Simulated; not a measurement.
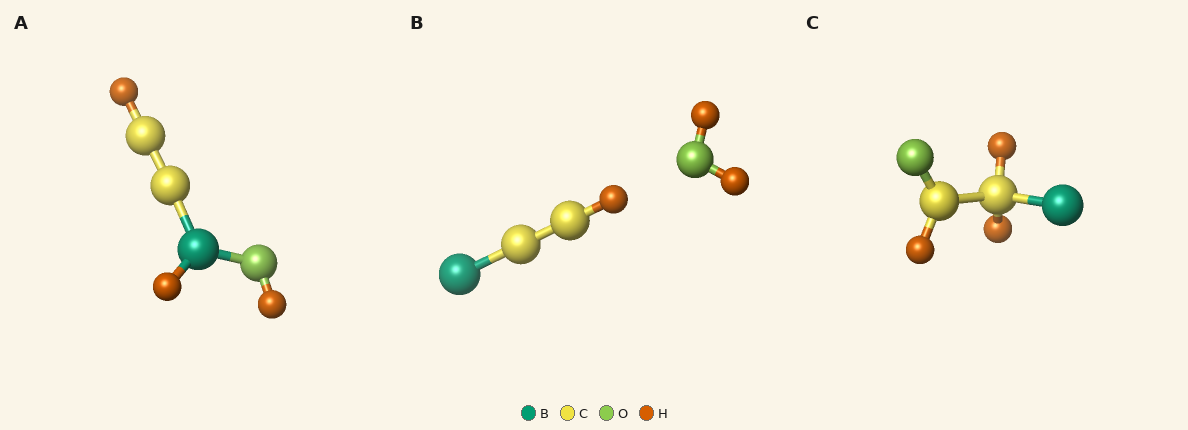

3 stationary structures of one formula. Geometries: PBE0-D4/def2-TZVP. Electronic energies: PBE0-D4/def2-TZVP, without zero-point energy. No frequency run is at hand to confirm each as a minimum. Each is one conformer, not always the lowest.

Which is lowest in energy, and by how much?

Answer. A is lowest (Cs); C lies 77.9 kcal/mol above it (C1), B lies 112.6 kcal/mol above it.

Timing: 3 timed runs behind this (PBE0-D4/def2-TZVP; inputs of 7 atoms) needed 16 to 26 s of wall time each, on 2 threads of Arm Neoverse V1. The hosts were shared, so the times are rough. The program was a development build.
